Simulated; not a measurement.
**Single-point calculation of CH$_{5}$NSi**

CH$_{5}$NSi, computed with CAM-B3LYP/def2-SVPD, RKS.

A bond length was changed on purpose from its optimised value.

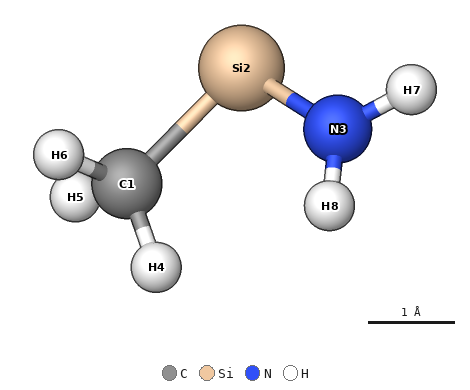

**Figure 1.** The structure (ball-and-stick view, seen at a tilt; atoms are numbered from 1 in the order of the input). Sticks are drawn by distance; a stretched bond gets none, so the picture shows separate pieces.

### Summary

| quantity | value |
| --- | --- |
| outcome | converged |
| total energy | −385.119477 hartree |
| basis functions | 104 |
| SCF solution under orbital rotations | stable |
| HOMO | −7.39 eV |
| LUMO | −0.02 eV |
| hardware | 1 thread of AMD EPYC (Zen 3), 16 GiB of memory available, shared host |
| wall time | 6.9 s |
| peak memory | 0.39 GiB |

### Input file
```yaml
crystal:
  periodic: [false, false, false]
  atoms:
    - {symbol: C, position_ang: [-0.689251, 0.597085, -0.317495]}
    - {symbol: Si, position_ang: [0.934549, 0.426185, 0.662305]}
    - {symbol: N, position_ang: [0.902949, -1.262015, 0.925305]}
    - {symbol: H, position_ang: [-1.055651, -0.329415, -0.769695]}
    - {symbol: H, position_ang: [-0.562500, 1.583400, -1.334100]}
    - {symbol: H, position_ang: [-1.460651, 0.967385, 0.370505]}
    - {symbol: H, position_ang: [1.621949, -1.729515, 1.454705]}
    - {symbol: H, position_ang: [0.195949, -1.903315, 0.594905]}
basis:
  gaussian:
    orbitals: def2-SVPD
hamiltonian:
  xc: {name: CAM-B3LYP}
accuracy: high
output: {orbitals: {seedname: orbitals}}
```

Launch command:
```bash
dft run molecule.yaml --threads 1 --pin off --max-ram 3480MiB --events-out events.jsonl --progress --plain --runs-dir runs
```

### Output
```
Functional definition: CAM-B3LYP
  name "CAM-B3LYP"
  parameter alpha = 0.19
  parameter beta = 0.46
  parameter omega = 0.33/bohr
  parameter ac = 0.81
  exchange = (1 - alpha - beta)*b88_x + beta*b88_x_sr(omega) + alpha*exact_x + beta*exact_x_lr(omega)
  correlation = (1 - ac)*vwn5_c + ac*lyp_c
2119 factors; integrals over basis functions are off by at most 3.9e-9 eV
501 factors; integrals over basis functions are off by at most 1.9e-9 eV
mean field evaluation 1: about -10472.5180 eV, gradient 5.7e1 eV
mean field evaluation 2: about -10468.5329 eV, gradient 6.9e1 eV
mean field evaluation 4: about -10479.6094 eV, gradient 3.3e0 eV
mean field evaluation 8: about -10479.6348 eV, gradient 8.5e-2 eV
mean field evaluation 16: about -10479.6348 eV, gradient 8.7e-6 eV
mean field -10479.63483281 eV, -385.1194767542 hartree, gradient 6.5e-8 eV, S^2 0.000000; 0 other end points of the search recorded, 0 dependent functions left out
reference -10479.63485234 eV, -385.1194774718 hartree; 16, 16 occupied and 88, 88 virtual orbitals, 2119 factors
Total energy: -10479.63485234 eV, -385.1194774718 hartree
```

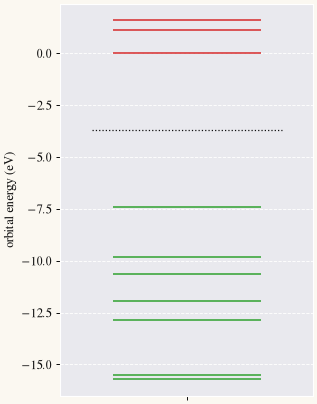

**Figure 2.** Orbital energies near the frontier; the dotted line parts filled from empty levels, and levels within 0.02 eV of each other stand side by side. Highest filled −7.39 eV, lowest empty −0.02 eV, 7.37 eV apart.
